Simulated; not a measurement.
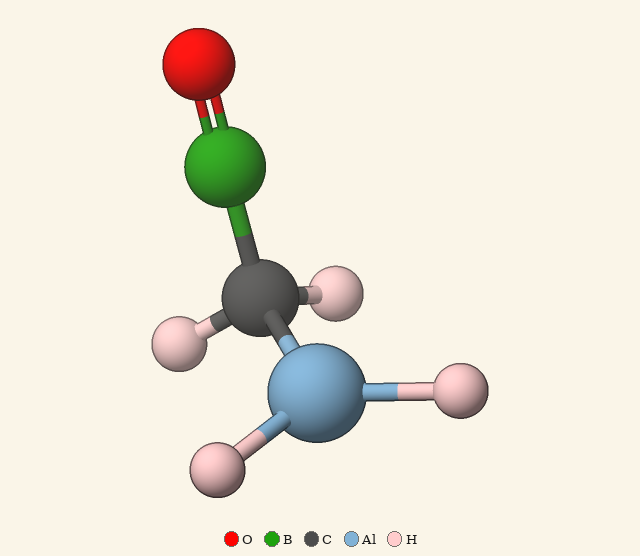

Computed geometry: PBE0-D4/def2-TZVP optimisation. No frequency run is at hand to confirm it as a minimum. Level of theory: RHF-CCSD(T), frozen core/def2-TZVPP.

Question: Estimate the T1 diagnostic.

Answer: 0.015.

Cost: the CCSD(T)/def2-TZVPP run behind this (8 atoms in its input) needed 40 s of wall time on 2 threads of Arm Neoverse V2. The host was shared, so the time is rough. The program was a development build.
